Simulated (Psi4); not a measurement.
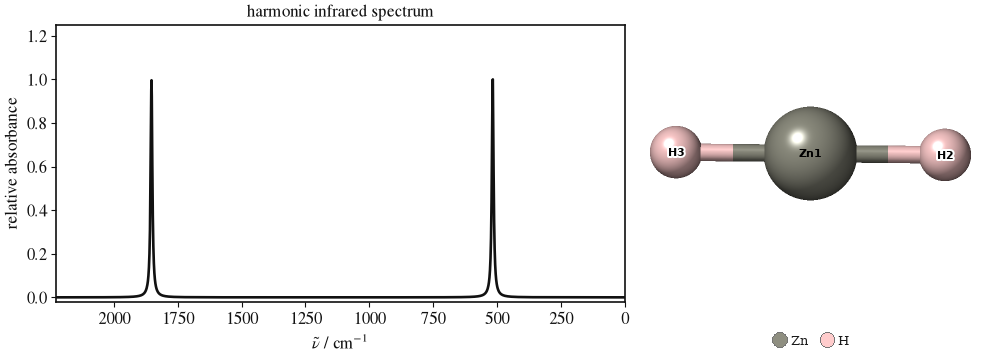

Infrared spectrum of ZnH₂, SMILES [H][Zn][H], singlet. Unscaled harmonic wavenumbers and double-harmonic intensities, B3LYP/6-31G(d) in Psi4 1.11, at a geometry relaxed at this level, isolated molecule. Modes within 2 cm⁻¹ of each other count as one line, with their intensities summed. Lorentzian lines of 8 cm⁻¹ full width. Close modes add up in the curve.

Question: List the modes.

Answer:
| cm⁻¹ | km/mol |
| --- | --- |
| 516.9 (×2) | 325.4 |
| 1853.1 | 319.8 |
| 1884.0 | 0.0 |

Known limits of this run: double-zeta basis.

Time and hardware: the Psi4 run behind this (3 atoms in its input) took 69 s of wall time on one thread of Intel Xeon Platinum 8259CL (Skylake/Cascade Lake). The host was shared with other jobs, which can slow a run.
